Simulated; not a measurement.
**Molecular dynamics, with input and output: SnH5F (part 1 of 3)**

- system: SnH5F
- method: RKS PBE0-D4/def2-SVP

It belongs to a series of runs on one base structure; here: dynamics from the highest image of the converged band. Figures and captions count atoms from 1; the log counts them from 0 in places.

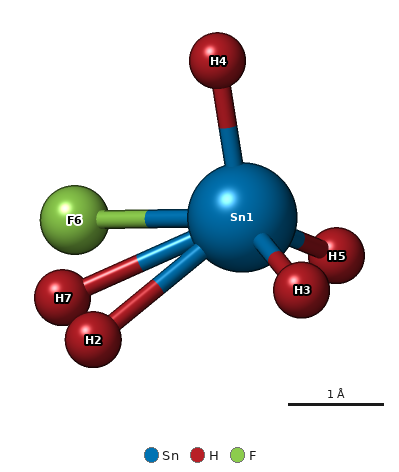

The input geometry (ball-and-stick view, seen at a tilt; atoms are numbered from 1 in the order of the input). Sticks mark near contacts. Bond lengths as drawn: F–Sn 2.19 Å and H–Sn 1.70 to 2.11 Å.

Input
```yaml
crystal:
  periodic: [false, false, false]
  atoms:
    - { symbol: Sn, position_ang: [-0.210924, 0.0, -0.148127] }
    - { symbol: H, position_ang: [-0.036018, 0.0, 1.913728] }
    - { symbol: H, position_ang: [1.507682, 0.0, -0.012836] }
    - { symbol: H, position_ang: [-0.705061, 1.461738, -0.870399] }
    - { symbol: H, position_ang: [-0.705061, -1.461738, -0.870399] }
    - { symbol: F, position_ang: [-2.001978, 0.0, 1.10797] }
    - { symbol: H, position_ang: [-0.989938, 0.0, 1.809362] }
basis:
  gaussian: { orbitals: def2-SVP }
hamiltonian:
  xc: pbe0
  dispersion: d4
md:
  timestep: 0.5
  n_steps: 200
  ensemble: nve
  temperature: 300.0
  initial_velocities: maxwell_boltzmann
  seed: 9554
```

Run as:
```bash
dft run input.yaml --threads 1 --pin off --max-ram 2048MiB --backend cpu --events-out ev --progress --plain --runs-dir out
```

What the program printed
```
Engine: dft, aarch64-unknown-linux-gnu
Functional definition: PBE0
  parameter a = 0.25
  parameter kappa = 0.804
  parameter beta = 0.06672455060314922
  exchange = (1 - a)*pbe_x(kappa = kappa, mu = beta*pi^2/3) + a*exact_x
  correlation = pbe_c(beta = beta)
780 factors; integrals over basis functions are off by at most 4.9e-4 eV
mean field evaluation 1: about -8620.9471 eV, gradient 3.1e1 eV
mean field evaluation 2: about -8616.6601 eV, gradient 6.1e1 eV
mean field evaluation 4: about -8622.5862 eV, gradient 1.0e0 eV
mean field evaluation 8: about -8622.6048 eV, gradient 7.1e-3 eV
mean field -8622.60481584 eV, -316.8748823707 hartree, gradient 3.1e-5 eV, S^2 0.000000; 0 other end points of the search recorded, 0 dependent functions left out
the calculation of the forces begins
reference -8622.60484399 eV, -316.8748834052 hartree; 18, 18 occupied and 47, 47 virtual orbitals, 780 factors
md step     0: t =     0.00 fs  T =   300.0 K  F+E_penalty+E_count = -8622.67830335 eV  E_kin = 0.193890 eV  conserved = -8622.48441335 eV  (24 SCF iters)
these checks for a lower state are left out or cut short: starts, cluster_reference, orbital_swaps, neighbouring_geometries, increment
780 factors; integrals over basis functions are off by at most 4.9e-4 eV
mean field evaluation 16: about -8622.5860 eV, gradient 1.6e-3 eV
mean field -8622.60242130 eV, -316.8747943729 hartree, gradient 2.4e-5 eV, S^2 0.000000; 0 other end points of the search recorded, 0 dependent functions left out
the calculation of the forces begins
reference -8622.60244949 eV, -316.8747954088 hartree; 18, 18 occupied and 47, 47 virtual orbitals, 780 factors
md step     1: t =     0.50 fs  T =   296.3 K  F+E_penalty+E_count = -8622.67588474 eV  E_kin = 0.191498 eV  conserved = -8622.48438653 eV  (27 SCF iters)
[... from here on the SCF iterations and repeated set-up lines of each step are left out, up to the last step ...]
md step     2: t =     1.00 fs  T =   285.6 K  F+E_penalty+E_count = -8622.66888568 eV  E_kin = 0.184554 eV  conserved = -8622.48433182 eV  (27 SCF iters)
md step     3: t =     1.50 fs  T =   269.0 K  F+E_penalty+E_count = -8622.65813505 eV  E_kin = 0.173879 eV  conserved = -8622.48425653 eV  (27 SCF iters)
md step     4: t =     2.00 fs  T =   248.5 K  F+E_penalty+E_count = -8622.64479458 eV  E_kin = 0.160624 eV  conserved = -8622.48417012 eV  (27 SCF iters)
md step     5: t =     2.50 fs  T =   226.1 K  F+E_penalty+E_count = -8622.63021093 eV  E_kin = 0.146128 eV  conserved = -8622.48408270 eV  (27 SCF iters)
md step     6: t =     3.00 fs  T =   203.9 K  F+E_penalty+E_count = -8622.61575510 eV  E_kin = 0.131751 eV  conserved = -8622.48400416 eV  (28 SCF iters)
md step     7: t =     3.50 fs  T =   183.7 K  F+E_penalty+E_count = -8622.60266623 eV  E_kin = 0.118724 eV  conserved = -8622.48394238 eV  (22 SCF iters)
md step     8: t =     4.00 fs  T =   167.1 K  F+E_penalty+E_count = -8622.59192159 eV  E_kin = 0.108019 eV  conserved = -8622.48390308 eV  (22 SCF iters)
md step     9: t =     4.50 fs  T =   155.1 K  F+E_penalty+E_count = -8622.58414726 eV  E_kin = 0.100259 eV  conserved = -8622.48388833 eV  (22 SCF iters)
md step    10: t =     5.00 fs  T =   148.1 K  F+E_penalty+E_count = -8622.57958364 eV  E_kin = 0.095687 eV  conserved = -8622.48389669 eV  (22 SCF iters)
md step    11: t =     5.50 fs  T =   145.7 K  F+E_penalty+E_count = -8622.57810550 eV  E_kin = 0.094182 eV  conserved = -8622.48392381 eV  (22 SCF iters)
md step    12: t =     6.00 fs  T =   147.5 K  F+E_penalty+E_count = -8622.57928836 eV  E_kin = 0.095325 eV  conserved = -8622.48396346 eV  (28 SCF iters)
md step    13: t =     6.50 fs  T =   152.4 K  F+E_penalty+E_count = -8622.58250478 eV  E_kin = 0.098496 eV  conserved = -8622.48400903 eV  (28 SCF iters)
md step    14: t =     7.00 fs  T =   159.3 K  F+E_penalty+E_count = -8622.58703088 eV  E_kin = 0.102977 eV  conserved = -8622.48405394 eV  (28 SCF iters)
md step    15: t =     7.50 fs  T =   167.2 K  F+E_penalty+E_count = -8622.59214939 eV  E_kin = 0.108056 eV  conserved = -8622.48409324 eV  (27 SCF iters)
md step    16: t =     8.00 fs  T =   175.0 K  F+E_penalty+E_count = -8622.59723607 eV  E_kin = 0.113113 eV  conserved = -8622.48412278 eV  (27 SCF iters)
md step    17: t =     8.50 fs  T =   182.1 K  F+E_penalty+E_count = -8622.60182902 eV  E_kin = 0.117690 eV  conserved = -8622.48413926 eV  (27 SCF iters)
md step    18: t =     9.00 fs  T =   188.1 K  F+E_penalty+E_count = -8622.60568196 eV  E_kin = 0.121542 eV  conserved = -8622.48414044 eV  (23 SCF iters)
md step    19: t =     9.50 fs  T =   192.9 K  F+E_penalty+E_count = -8622.60880306 eV  E_kin = 0.124678 eV  conserved = -8622.48412478 eV  (27 SCF iters)
md step    20: t =    10.00 fs  T =   197.1 K  F+E_penalty+E_count = -8622.61148138 eV  E_kin = 0.127390 eV  conserved = -8622.48409146 eV  (27 SCF iters)
md step    21: t =    10.50 fs  T =   201.5 K  F+E_penalty+E_count = -8622.61429805 eV  E_kin = 0.130257 eV  conserved = -8622.48404129 eV  (28 SCF iters)
md step    22: t =    11.00 fs  T =   207.5 K  F+E_penalty+E_count = -8622.61811270 eV  E_kin = 0.134136 eV  conserved = -8622.48397677 eV  (28 SCF iters)
md step    23: t =    11.50 fs  T =   216.8 K  F+E_penalty+E_count = -8622.62401768 eV  E_kin = 0.140114 eV  conserved = -8622.48390349 eV  (28 SCF iters)
md step    24: t =    12.00 fs  T =   231.2 K  F+E_penalty+E_count = -8622.63324891 eV  E_kin = 0.149419 eV  conserved = -8622.48382944 eV  (28 SCF iters)
md step    25: t =    12.50 fs  T =   252.7 K  F+E_penalty+E_count = -8622.64705549 eV  E_kin = 0.163290 eV  conserved = -8622.48376508 eV  (28 SCF iters)
md step    26: t =    13.00 fs  T =   282.9 K  F+E_penalty+E_count = -8622.66653611 eV  E_kin = 0.182815 eV  conserved = -8622.48372140 eV  (27 SCF iters)
md step    27: t =    13.50 fs  T =   323.0 K  F+E_penalty+E_count = -8622.69246591 eV  E_kin = 0.208758 eV  conserved = -8622.48370789 eV  (28 SCF iters)
md step    28: t =    14.00 fs  T =   373.5 K  F+E_penalty+E_count = -8622.72514430 eV  E_kin = 0.241413 eV  conserved = -8622.48373094 eV  (28 SCF iters)
md step    29: t =    14.50 fs  T =   434.0 K  F+E_penalty+E_count = -8622.76429406 eV  E_kin = 0.280502 eV  conserved = -8622.48379188 eV  (28 SCF iters, 3 dispersion substeps)
md step    30: t =    15.00 fs  T =   503.1 K  F+E_penalty+E_count = -8622.80903868 eV  E_kin = 0.325153 eV  conserved = -8622.48388606 eV  (28 SCF iters, 3 dispersion substeps)
md step    31: t =    15.50 fs  T =   578.6 K  F+E_penalty+E_count = -8622.85797319 eV  E_kin = 0.373970 eV  conserved = -8622.48400281 eV  (28 SCF iters, 3 dispersion substeps)
md step    32: t =    16.00 fs  T =   657.9 K  F+E_penalty+E_count = -8622.90932934 eV  E_kin = 0.425202 eV  conserved = -8622.48412695 eV  (28 SCF iters, 3 dispersion substeps)
md step    33: t =    16.50 fs  T =   738.0 K  F+E_penalty+E_count = -8622.96121471 eV  E_kin = 0.476974 eV  conserved = -8622.48424098 eV  (28 SCF iters, 3 dispersion substeps)
md step    34: t =    17.00 fs  T =   816.3 K  F+E_penalty+E_count = -8623.01188553 eV  E_kin = 0.527557 eV  conserved = -8622.48432902 eV  (28 SCF iters, 3 dispersion substeps)
md step    35: t =    17.50 fs  T =   890.6 K  F+E_penalty+E_count = -8623.05999433 eV  E_kin = 0.575613 eV  conserved = -8622.48438101 eV  (23 SCF iters, 3 dispersion substeps)
md step    36: t =    18.00 fs  T =   959.9 K  F+E_penalty+E_count = -8623.10475268 eV  E_kin = 0.620358 eV  conserved = -8622.48439428 eV  (28 SCF iters, 3 dispersion substeps)
md step    37: t =    18.50 fs  T =  1023.7 K  F+E_penalty+E_count = -8623.14597497 eV  E_kin = 0.661601 eV  conserved = -8622.48437403 eV  (28 SCF iters, 3 dispersion substeps)
md step    38: t =    19.00 fs  T =  1082.6 K  F+E_penalty+E_count = -8623.18400006 eV  E_kin = 0.699669 eV  conserved = -8622.48433114 eV  (28 SCF iters, 3 dispersion substeps)
md step    39: t =    19.50 fs  T =  1137.6 K  F+E_penalty+E_count = -8623.21952499 eV  E_kin = 0.735247 eV  conserved = -8622.48427805 eV  (28 SCF iters, 3 dispersion substeps)
md step    40: t =    20.00 fs  T =  1190.1 K  F+E_penalty+E_count = -8623.25340847 eV  E_kin = 0.769183 eV  conserved = -8622.48422596 eV  (28 SCF iters, 3 dispersion substeps)
md step    41: t =    20.50 fs  T =  1241.4 K  F+E_penalty+E_count = -8623.28649713 eV  E_kin = 0.802315 eV  conserved = -8622.48418166 eV  (28 SCF iters, 3 dispersion substeps)
md step    42: t =    21.00 fs  T =  1292.5 K  F+E_penalty+E_count = -8623.31951449 eV  E_kin = 0.835367 eV  conserved = -8622.48414782 eV  (28 SCF iters, 3 dispersion substeps)
md step    43: t =    21.50 fs  T =  1344.4 K  F+E_penalty+E_count = -8623.35301420 eV  E_kin = 0.868890 eV  conserved = -8622.48412467 eV  (28 SCF iters, 3 dispersion substeps)
md step    44: t =    22.00 fs  T =  1397.6 K  F+E_penalty+E_count = -8623.38737076 eV  E_kin = 0.903258 eV  conserved = -8622.48411286 eV  (28 SCF iters, 3 dispersion substeps)
md step    45: t =    22.50 fs  T =  1452.3 K  F+E_penalty+E_count = -8623.42276575 eV  E_kin = 0.938651 eV  conserved = -8622.48411443 eV  (29 SCF iters, 3 dispersion substeps)
md step    46: t =    23.00 fs  T =  1508.6 K  F+E_penalty+E_count = -8623.45914909 eV  E_kin = 0.975016 eV  conserved = -8622.48413296 eV  (28 SCF iters, 3 dispersion substeps)
md step    47: t =    23.50 fs  T =  1565.9 K  F+E_penalty+E_count = -8623.49618883 eV  E_kin = 1.012020 eV  conserved = -8622.48416931 eV  (28 SCF iters, 3 dispersion substeps)
md step    48: t =    24.00 fs  T =  1623.2 K  F+E_penalty+E_count = -8623.53326302 eV  E_kin = 1.049044 eV  conserved = -8622.48421922 eV  (28 SCF iters, 3 dispersion substeps)
md step    49: t =    24.50 fs  T =  1679.2 K  F+E_penalty+E_count = -8623.56953247 eV  E_kin = 1.085259 eV  conserved = -8622.48427312 eV  (28 SCF iters, 3 dispersion substeps)
md step    50: t =    25.00 fs  T =  1732.6 K  F+E_penalty+E_count = -8623.60408803 eV  E_kin = 1.119766 eV  conserved = -8622.48432157 eV  (28 SCF iters, 3 dispersion substeps)
md step    51: t =    25.50 fs  T =  1782.1 K  F+E_penalty+E_count = -8623.63610667 eV  E_kin = 1.151749 eV  conserved = -8622.48435803 eV  (28 SCF iters, 3 dispersion substeps)
md step    52: t =    26.00 fs  T =  1826.7 K  F+E_penalty+E_count = -8623.66495365 eV  E_kin = 1.180572 eV  conserved = -8622.48438163 eV  (23 SCF iters, 3 dispersion substeps)
md step    53: t =    26.50 fs  T =  1865.7 K  F+E_penalty+E_count = -8623.69019966 eV  E_kin = 1.205804 eV  conserved = -8622.48439530 eV  (28 SCF iters, 3 dispersion substeps)
md step    54: t =    27.00 fs  T =  1898.8 K  F+E_penalty+E_count = -8623.71158066 eV  E_kin = 1.227179 eV  conserved = -8622.48440184 eV  (28 SCF iters, 3 dispersion substeps)
md step    55: t =    27.50 fs  T =  1925.7 K  F+E_penalty+E_count = -8623.72895676 eV  E_kin = 1.244556 eV  conserved = -8622.48440069 eV  (28 SCF iters, 3 dispersion substeps)
md step    56: t =    28.00 fs  T =  1946.4 K  F+E_penalty+E_count = -8623.74231845 eV  E_kin = 1.257931 eV  conserved = -8622.48438762 eV  (28 SCF iters, 3 dispersion substeps)
md step    57: t =    28.50 fs  T =  1961.2 K  F+E_penalty+E_count = -8623.75185125 eV  E_kin = 1.267495 eV  conserved = -8622.48435639 eV  (28 SCF iters, 3 dispersion substeps)
md step    58: t =    29.00 fs  T =  1970.8 K  F+E_penalty+E_count = -8623.75802754 eV  E_kin = 1.273724 eV  conserved = -8622.48430369 eV  (28 SCF iters, 3 dispersion substeps)
md step    59: t =    29.50 fs  T =  1976.5 K  F+E_penalty+E_count = -8623.76165287 eV  E_kin = 1.277419 eV  conserved = -8622.48423434 eV  (28 SCF iters, 3 dispersion substeps)
md step    60: t =    30.00 fs  T =  1979.9 K  F+E_penalty+E_count = -8623.76379262 eV  E_kin = 1.279630 eV  conserved = -8622.48416214 eV  (28 SCF iters, 3 dispersion substeps)
md step    61: t =    30.50 fs  T =  1982.8 K  F+E_penalty+E_count = -8623.76556032 eV  E_kin = 1.281454 eV  conserved = -8622.48410589 eV  (28 SCF iters, 3 dispersion substeps)
md step    62: t =    31.00 fs  T =  1986.3 K  F+E_penalty+E_count = -8623.76782474 eV  E_kin = 1.283742 eV  conserved = -8622.48408321 eV  (28 SCF iters, 3 dispersion substeps)
md step    63: t =    31.50 fs  T =  1991.1 K  F+E_penalty+E_count = -8623.77094209 eV  E_kin = 1.286838 eV  conserved = -8622.48410360 eV  (28 SCF iters, 3 dispersion substeps)
md step    64: t =    32.00 fs  T =  1996.7 K  F+E_penalty+E_count = -8623.77462759 eV  E_kin = 1.290467 eV  conserved = -8622.48416086 eV  (28 SCF iters, 3 dispersion substeps)
md step    65: t =    32.50 fs  T =  2001.9 K  F+E_penalty+E_count = -8623.77804341 eV  E_kin = 1.293805 eV  conserved = -8622.48423804 eV  (28 SCF iters, 3 dispersion substeps)
md step    66: t =    33.00 fs  T =  2004.9 K  F+E_penalty+E_count = -8623.78005104 eV  E_kin = 1.295735 eV  conserved = -8622.48431586 eV  (28 SCF iters, 3 dispersion substeps)
md step    67: t =    33.50 fs  T =  2003.9 K  F+E_penalty+E_count = -8623.77950379 eV  E_kin = 1.295124 eV  conserved = -8622.48437941 eV  (28 SCF iters, 3 dispersion substeps)
md step    68: t =    34.00 fs  T =  1997.6 K  F+E_penalty+E_count = -8623.77547533 eV  E_kin = 1.291056 eV  conserved = -8622.48441960 eV  (28 SCF iters, 3 dispersion substeps)
md step    69: t =    34.50 fs  T =  1985.1 K  F+E_penalty+E_count = -8623.76739563 eV  E_kin = 1.282963 eV  conserved = -8622.48443268 eV  (24 SCF iters, 3 dispersion substeps)
md step    70: t =    35.00 fs  T =  1966.1 K  F+E_penalty+E_count = -8623.75510494 eV  E_kin = 1.270686 eV  conserved = -8622.48441886 eV  (28 SCF iters, 3 dispersion substeps)
md step    71: t =    35.50 fs  T =  1941.0 K  F+E_penalty+E_count = -8623.73884972 eV  E_kin = 1.254469 eV  conserved = -8622.48438060 eV  (28 SCF iters, 3 dispersion substeps)
md step    72: t =    36.00 fs  T =  1910.8 K  F+E_penalty+E_count = -8623.71925054 eV  E_kin = 1.234929 eV  conserved = -8622.48432106 eV  (28 SCF iters, 3 dispersion substeps)
md step    73: t =    36.50 fs  T =  1876.9 K  F+E_penalty+E_count = -8623.69726119 eV  E_kin = 1.213017 eV  conserved = -8622.48424411 eV  (28 SCF iters, 3 dispersion substeps)
md step    74: t =    37.00 fs  T =  1841.2 K  F+E_penalty+E_count = -8623.67411014 eV  E_kin = 1.189954 eV  conserved = -8622.48415632 eV  (28 SCF iters, 3 dispersion substeps)
md step    75: t =    37.50 fs  T =  1805.9 K  F+E_penalty+E_count = -8623.65119168 eV  E_kin = 1.167122 eV  conserved = -8622.48406974 eV  (27 SCF iters, 3 dispersion substeps)
md step    76: t =    38.00 fs  T =  1773.0 K  F+E_penalty+E_count = -8623.62988077 eV  E_kin = 1.145882 eV  conserved = -8622.48399849 eV  (28 SCF iters, 3 dispersion substeps)
md step    77: t =    38.50 fs  T =  1744.3 K  F+E_penalty+E_count = -8623.61131224 eV  E_kin = 1.127356 eV  conserved = -8622.48395631 eV  (28 SCF iters, 3 dispersion substeps)
md step    78: t =    39.00 fs  T =  1720.9 K  F+E_penalty+E_count = -8623.59619286 eV  E_kin = 1.112250 eV  conserved = -8622.48394332 eV  (28 SCF iters, 3 dispersion substeps)
md step    79: t =    39.50 fs  T =  1703.2 K  F+E_penalty+E_count = -8623.58475621 eV  E_kin = 1.100801 eV  conserved = -8622.48395510 eV  (28 SCF iters, 3 dispersion substeps)
md step    80: t =    40.00 fs  T =  1691.0 K  F+E_penalty+E_count = -8623.57684643 eV  E_kin = 1.092866 eV  conserved = -8622.48398019 eV  (28 SCF iters, 3 dispersion substeps)
md step    81: t =    40.50 fs  T =  1683.6 K  F+E_penalty+E_count = -8623.57209308 eV  E_kin = 1.088085 eV  conserved = -8622.48400858 eV  (28 SCF iters, 3 dispersion substeps)
md step    82: t =    41.00 fs  T =  1680.4 K  F+E_penalty+E_count = -8623.57006556 eV  E_kin = 1.086029 eV  conserved = -8622.48403612 eV  (27 SCF iters, 3 dispersion substeps)
md step    83: t =    41.50 fs  T =  1680.8 K  F+E_penalty+E_count = -8623.57034069 eV  E_kin = 1.086276 eV  conserved = -8622.48406436 eV  (28 SCF iters, 3 dispersion substeps)
md step    84: t =    42.00 fs  T =  1684.0 K  F+E_penalty+E_count = -8623.57248382 eV  E_kin = 1.088387 eV  conserved = -8622.48409648 eV  (28 SCF iters, 3 dispersion substeps)
md step    85: t =    42.50 fs  T =  1689.4 K  F+E_penalty+E_count = -8623.57599831 eV  E_kin = 1.091864 eV  conserved = -8622.48413403 eV  (28 SCF iters, 3 dispersion substeps)
md step    86: t =    43.00 fs  T =  1696.0 K  F+E_penalty+E_count = -8623.58030591 eV  E_kin = 1.096132 eV  conserved = -8622.48417399 eV  (28 SCF iters, 3 dispersion substeps)
md step    87: t =    43.50 fs  T =  1702.9 K  F+E_penalty+E_count = -8623.58479876 eV  E_kin = 1.100591 eV  conserved = -8622.48420807 eV  (24 SCF iters, 3 dispersion substeps)
md step    88: t =    44.00 fs  T =  1709.3 K  F+E_penalty+E_count = -8623.58896147 eV  E_kin = 1.104734 eV  conserved = -8622.48422760 eV  (28 SCF iters, 3 dispersion substeps)
md step    89: t =    44.50 fs  T =  1714.8 K  F+E_penalty+E_count = -8623.59251265 eV  E_kin = 1.108287 eV  conserved = -8622.48422570 eV  (28 SCF iters, 3 dispersion substeps)
md step    90: t =    45.00 fs  T =  1719.5 K  F+E_penalty+E_count = -8623.59550834 eV  E_kin = 1.111306 eV  conserved = -8622.48420197 eV  (28 SCF iters, 3 dispersion substeps)
md step    91: t =    45.50 fs  T =  1723.9 K  F+E_penalty+E_count = -8623.59834384 eV  E_kin = 1.114180 eV  conserved = -8622.48416358 eV  (28 SCF iters, 3 dispersion substeps)
md step    92: t =    46.00 fs  T =  1729.1 K  F+E_penalty+E_count = -8623.60164095 eV  E_kin = 1.117520 eV  conserved = -8622.48412139 eV  (28 SCF iters, 3 dispersion substeps)
md step    93: t =    46.50 fs  T =  1736.0 K  F+E_penalty+E_count = -8623.60607636 eV  E_kin = 1.121991 eV  conserved = -8622.48408508 eV  (28 SCF iters, 3 dispersion substeps)
md step    94: t =    47.00 fs  T =  1745.6 K  F+E_penalty+E_count = -8623.61222770 eV  E_kin = 1.128167 eV  conserved = -8622.48406023 eV  (28 SCF iters, 3 dispersion substeps)
md step    95: t =    47.50 fs  T =  1758.4 K  F+E_penalty+E_count = -8623.62047913 eV  E_kin = 1.136429 eV  conserved = -8622.48405010 eV  (28 SCF iters, 3 dispersion substeps)
md step    96: t =    48.00 fs  T =  1774.6 K  F+E_penalty+E_count = -8623.63096943 eV  E_kin = 1.146912 eV  conserved = -8622.48405763 eV  (28 SCF iters, 3 dispersion substeps)
md step    97: t =    48.50 fs  T =  1794.0 K  F+E_penalty+E_count = -8623.64354747 eV  E_kin = 1.159461 eV  conserved = -8622.48408669 eV  (28 SCF iters, 3 dispersion substeps)
md step    98: t =    49.00 fs  T =  1815.8 K  F+E_penalty+E_count = -8623.65771707 eV  E_kin = 1.173577 eV  conserved = -8622.48414007 eV  (28 SCF iters, 3 dispersion substeps)
md step    99: t =    49.50 fs  T =  1838.7 K  F+E_penalty+E_count = -8623.67259823 eV  E_kin = 1.188382 eV  conserved = -8622.48421592 eV  (28 SCF iters, 3 dispersion substeps)
md step   100: t =    50.00 fs  T =  1860.8 K  F+E_penalty+E_count = -8623.68695791 eV  E_kin = 1.202652 eV  conserved = -8622.48430565 eV  (28 SCF iters, 3 dispersion substeps)
md step   101: t =    50.50 fs  T =  1879.9 K  F+E_penalty+E_count = -8623.69934491 eV  E_kin = 1.214951 eV  conserved = -8622.48439389 eV  (28 SCF iters, 3 dispersion substeps)
md step   102: t =    51.00 fs  T =  1893.6 K  F+E_penalty+E_count = -8623.70832716 eV  E_kin = 1.223865 eV  conserved = -8622.48446242 eV  (28 SCF iters, 3 dispersion substeps)
md step   103: t =    51.50 fs  T =  1900.5 K  F+E_penalty+E_count = -8623.71277851 eV  E_kin = 1.228284 eV  conserved = -8622.48449474 eV  (27 SCF iters, 3 dispersion substeps)
md step   104: t =    52.00 fs  T =  1899.5 K  F+E_penalty+E_count = -8623.71213446 eV  E_kin = 1.227652 eV  conserved = -8622.48448267 eV  (28 SCF iters, 3 dispersion substeps)
md step   105: t =    52.50 fs  T =  1890.9 K  F+E_penalty+E_count = -8623.70652612 eV  E_kin = 1.222097 eV  conserved = -8622.48442881 eV  (23 SCF iters, 3 dispersion substeps)
```

The PBE0-D4/def2-SVP dynamics run behind this (7 atoms in its input) took 5.7 min (wall time) on one thread of Arm Neoverse V2, with a peak memory of 0.12 GiB. The host was shared, and the program was a development build.
